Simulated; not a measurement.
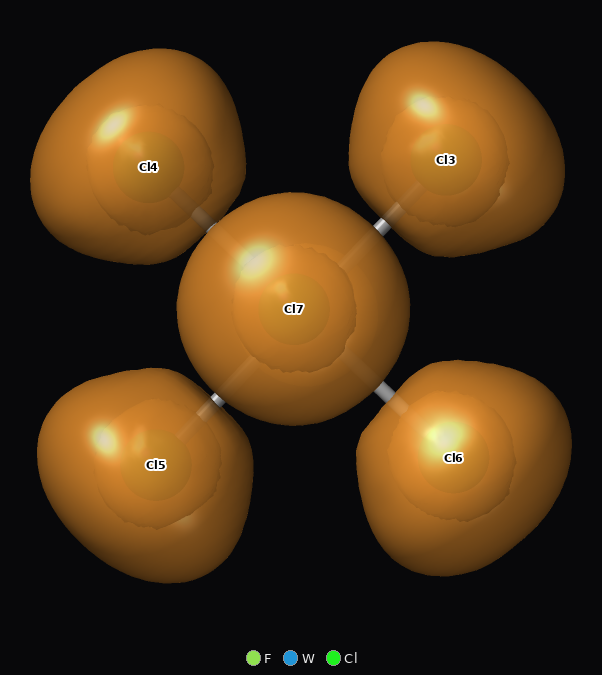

Figure. Cl$_{5}$FW (SMILES [F][W]([Cl])([Cl])([Cl])([Cl])[Cl]). Isosurface of the ELF at 0.75 (orange), seen across its widest extent. Only the valence region is drawn (cores and ρ < 0.01 e/Å³ removed).

Geometry: PBE0-D4/def2-TZVP; core potentials replace the inner electrons of W.

All numbers below come from an electronic-structure code, RKS PBE0-D4/def2-TZVPP.

```csv
atom,x (Å),y (Å),z (Å)
F,-1.1339,0.0672,-1.4986
W,-0.0070,-0.0087,-0.0271
Cl,-1.8117,-0.5788,1.2514
Cl,0.3572,-2.2146,-0.4939
Cl,1.7262,0.5662,-1.3989
Cl,-0.4427,2.2020,0.3464
Cl,1.3730,-0.1016,1.7749
```

Question: Identify the bonds, lone pairs and shells in this picture.

Answer: The surface consists of five regions wrapped around Cl (the valence shell of each) and one region wrapped around F (its valence shell).

Values along some short contacts:
W–F (1.85 Å): the ELF peaks at about 0.80 in the valence shell of F, 0.5 Å from its nucleus, and drops to about 0.25 between the two atoms. W–Cl (2.27 Å): the ELF peaks at about 0.85 in the valence shell of Cl, 0.8 Å from its nucleus, and is about 0.45 at the midpoint.

Cost: the PBE0-D4/def2-TZVPP single point behind this (7 atoms in its input) took 13 s on 4 threads of Arm Neoverse V2. Launch command: `dft run in.yaml --threads 4 --pin off --events-out ev --progress --plain --max-ram 11315MiB`. The host was shared, so the time is rough. The program was a development build.
